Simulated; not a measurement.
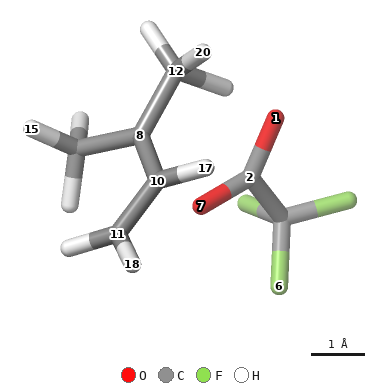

Starting structure of C$_{7}$H$_{9}$F$_{3}$O$_{2}$. A stick model, seen from a free direction.

The reaction that was planned forms O1–H13 and breaks O7–C8, C12–H13 (atoms numbered from 1 in input order).

All numbers below come from RKS PBE0-D4/def2-TZVP.

Input file:
```yaml
crystal:
  periodic: [false, false, false]
  atoms:
    - {symbol: O, position_ang: [0.532437, 2.075442, -0.892876]}
    - {symbol: C, position_ang: [-0.455555, 1.807461, -0.173998]}
    - {symbol: C, position_ang: [-1.285473, 3.016030, 0.319645]}
    - {symbol: F, position_ang: [-1.221184, 4.035208, -0.528682]}
    - {symbol: F, position_ang: [-0.808974, 3.429667, 1.499829]}
    - {symbol: F, position_ang: [-2.563340, 2.690210, 0.487157]}
    - {symbol: O, position_ang: [-0.820735, 0.688940, 0.227045]}
    - {symbol: C, position_ang: [0.682265, -0.961610, -0.102401]}
    - {symbol: C, position_ang: [0.737564, -1.160221, 1.369375]}
    - {symbol: C, position_ang: [-0.292848, -1.680994, -0.909652]}
    - {symbol: C, position_ang: [-1.140157, -2.602278, -0.432918]}
    - {symbol: C, position_ang: [1.748707, -0.294267, -0.767470]}
    - {symbol: H, position_ang: [1.264699, 0.825815, -0.894700]}
    - {symbol: H, position_ang: [1.304839, -0.351461, 1.847261]}
    - {symbol: H, position_ang: [1.274768, -2.105616, 1.563826]}
    - {symbol: H, position_ang: [-0.260463, -1.212355, 1.818812]}
    - {symbol: H, position_ang: [-0.280348, -1.456426, -1.980492]}
    - {symbol: H, position_ang: [-1.820037, -3.137279, -1.100084]}
    - {symbol: H, position_ang: [-1.183771, -2.859857, 0.628077]}
    - {symbol: H, position_ang: [1.929827, -0.606082, -1.803504]}
    - {symbol: H, position_ang: [2.657778, -0.140227, -0.174449]}
basis:
  gaussian: {orbitals: def2-TZVP}
hamiltonian: {xc: pbe0, dispersion: d4}
saddle:
  f_tol: 0.01
  max_steps: 150
  mode_guess:
    - [0.2097, -0.3883, 0.0947]
    - [-0.0704, -0.0783, 0.0724]
    - [0.0601, 0.0540, -0.0501]
    - [0.0565, 0.0495, -0.0499]
    - [0.0394, 0.0298, -0.0355]
    - [0.0647, 0.0426, -0.0478]
    - [-0.2934, 0.1427, 0.0693]
    - [0.2674, -0.2539, -0.0684]
    - [0.0415, -0.0312, -0.0177]
    - [0.0612, -0.0422, -0.0127]
    - [0.0097, 0.0060, -0.0043]
    - [0.0294, -0.1961, 0.0352]
    - [-0.4800, 0.3762, 0.1109]
    - [0.0149, -0.0097, -0.0193]
    - [0.0024, -0.0255, 0.0824]
    - [0.0107, 0.0187, -0.0669]
    - [0.0135, -0.0157, -0.0088]
    - [-0.0182, 0.0314, 0.0036]
    - [0.0166, -0.0063, -0.0067]
    - [-0.0313, 0.1522, -0.0701]
    - [-0.0043, 0.1442, -0.0102]
```

> Where does the saddle-point search end?

The atom that moves furthest after the best rigid fit is F5 (0.31 Å). By element the largest moves are F 0.31 Å, O 0.24 Å, H 0.23 Å, C 0.14 Å. Near-neighbour distances that change, for instance: C12–H13 1.227 → 1.210 Å, C8–C10 1.456 → 1.446 Å, C11–H18 1.093 → 1.083 Å, C10–H17 1.094 → 1.085 Å. The search converged after 38 steps with a largest force component of 0.00024 eV/Å and a curvature of −4.75 eV/Å² along the mode that it followed.

Final geometry:

```xyz
21

O     0.4281    2.0543   -1.0562
C    -0.5233    1.7974   -0.2872
C    -1.1889    3.0167    0.4049
F    -1.0910    4.1244   -0.3234
F    -0.5772    3.2434    1.5798
F    -2.4781    2.8001    0.6568
O    -0.9557    0.6804    0.0344
C     0.6533   -0.9636   -0.1162
C     0.6376   -1.0651    1.3611
C    -0.2508   -1.7521   -0.9242
C    -1.0599   -2.6906   -0.4362
C     1.7128   -0.2773   -0.7623
H     1.1962    0.7952   -0.9810
H     1.1317   -0.2035    1.8082
H     1.2125   -1.9573    1.6401
H    -0.3693   -1.1503    1.7619
H    -0.2086   -1.5726   -1.9936
H    -1.6805   -3.2872   -1.0934
H    -1.1247   -2.9017    0.6244
H     1.9606   -0.6377   -1.7595
H     2.5753   -0.0529   -0.1386
```

The end point in the same view:

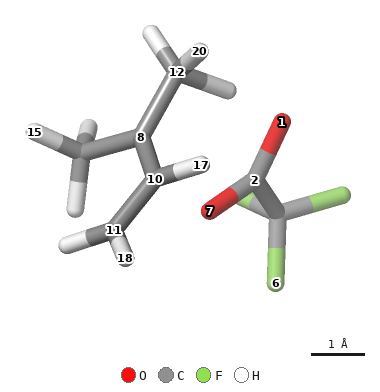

The run behind this (21 atoms in its input) took 3 min (wall time) on one NVIDIA H100 GPU, with 11 threads (processor not recorded). The program was a development build.
